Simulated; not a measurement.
```xyz
7
charge -1, multiplicity 1
N    -0.9046   -0.0465   -0.5812
C     0.3800    0.3921   -0.0373
S     1.0223   -0.7620    1.1688
H    -1.7274    0.2249   -0.0378
H    -1.0288    0.3101   -1.5182
H     0.2936    1.3270    0.5371
H     1.9649   -1.4457    0.4686
```

What structure does this define?

It has 7 atoms: 1 carbon, 4 hydrogen, 1 nitrogen and 1 sulfur (CH4NS(-)). The point group is C1. Coordination: 1 N trigonal pyramidal; 1 C trigonal pyramidal; 1 S bent.

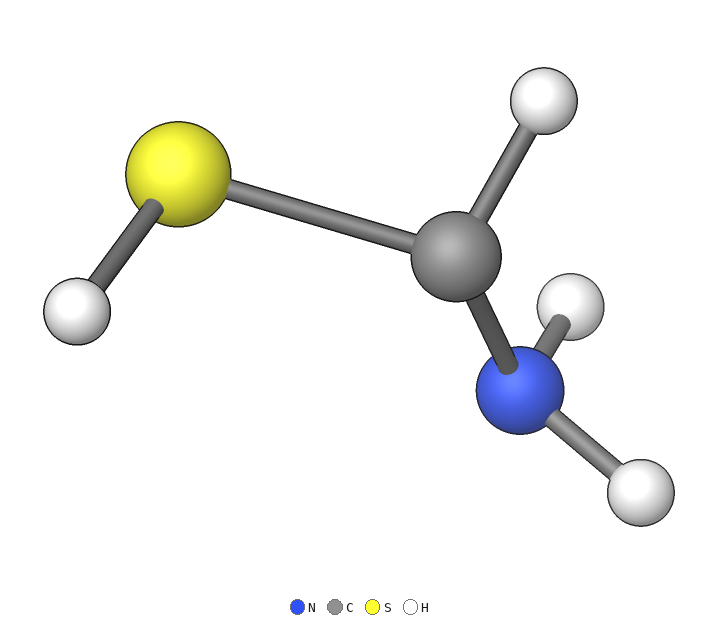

Source: calculation with the program.

Time and hardware: the r2SCAN-D4/def2-TZVPPD run behind this (7 atoms in its input) needed 4.8 s of wall time on 2 threads of Arm Neoverse V1. The host was shared, so the time is rough. The program was a development build.
